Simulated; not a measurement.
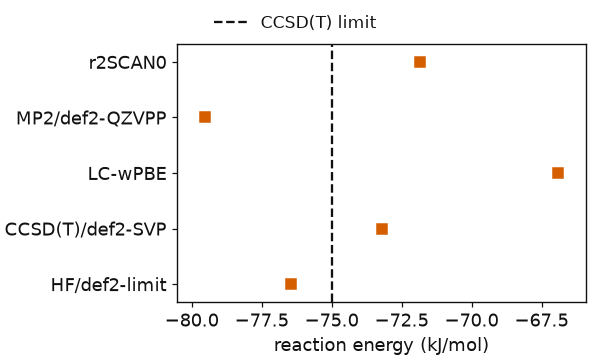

Electronic reaction energy of C₂H₉BOSi (BOC[SiH2]C) + CH₇NSi (CN[SiH3]) → C₂H₁₁NSi₂ (C[SiH2]N(C)[SiH3]) + CH₅BO (BOC) (SMILES in brackets) at several levels (functionals in def2-TZVPP unless a basis is named), isolated molecules at PBE0-D4 triple-zeta geometries, minima by their frequencies, no zero-point or thermal terms. The line is frozen-core CCSD(T) at the basis limit (MP2 extrapolated from triple and quadruple zeta, plus CCSD(T) less MP2 in a smaller set). The distance of MP2/def2-QZVPP and CCSD(T)/def2-SVP to the limit includes basis error.

**Which level comes closest to the line (CCSD(T) limit), and which misses most?**

Closest HF/def2-limit (−76.4 kJ/mol), against −75.0 kJ/mol; farthest LC-wPBE (−66.9 kJ/mol).

**Give the values.**

| level | kJ/mol | less CCSD(T) limit |
| --- | --- | --- |
| r2SCAN0 | −71.8 | 3.2 |
| MP2/def2-QZVPP | −79.5 | −4.5 |
| LC-wPBE | −66.9 | 8.1 |
| CCSD(T)/def2-SVP | −73.2 | 1.8 |
| HF/def2-limit | −76.4 | −1.4 |
| CCSD(T) limit | −75.0 | 0.0 |

Known limits of this run: one conformer of each flexible molecule.
